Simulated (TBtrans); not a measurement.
# Electron transmission: Bi chain with one Se atom in line

The transmission of a Bi chain with one Se atom in line, at zero bias (PBE in SIESTA and TBtrans, DZP basis). The grey steps count the channels that the perfect lead has open at each energy, the most that could pass. Spin–orbit coupling is left out, which changes the bands of Bi strongly. Both spins are treated alike.

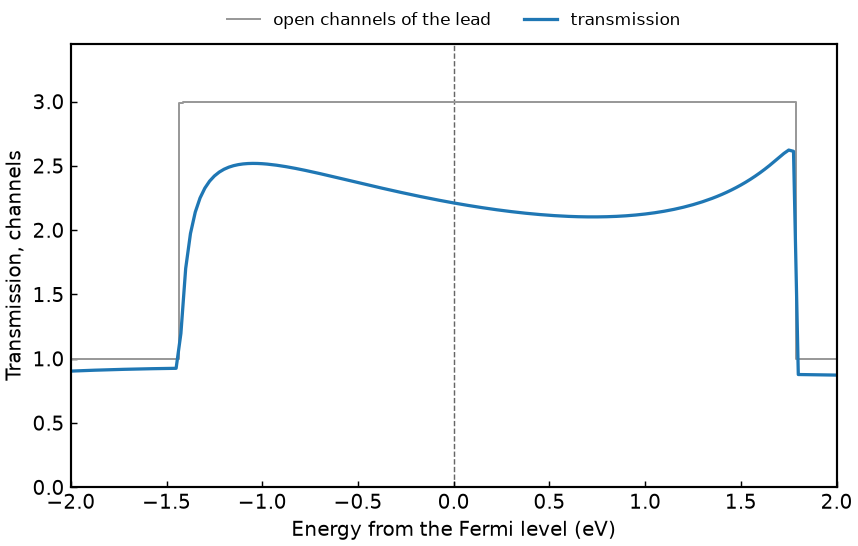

At the Fermi level the lead offers three channels for each spin, of which 2.21 get through. That makes a conductance of 2.21 G₀ (G₀ = 2e²/h). The leads are straight, evenly spaced chains, which a free chain of such atoms needn't be.

Unless a measurement is named, the values are calculated.

Measured cost: 2.3 s on 2 MPI ranks of Arm Neoverse V2, shared host (TBtrans, transmission, PBE, Bi10Se, 11 atoms, k-mesh 1×1×2, basis DZP, transverse mesh 1×1). The earlier runs whose files it reads are not counted.
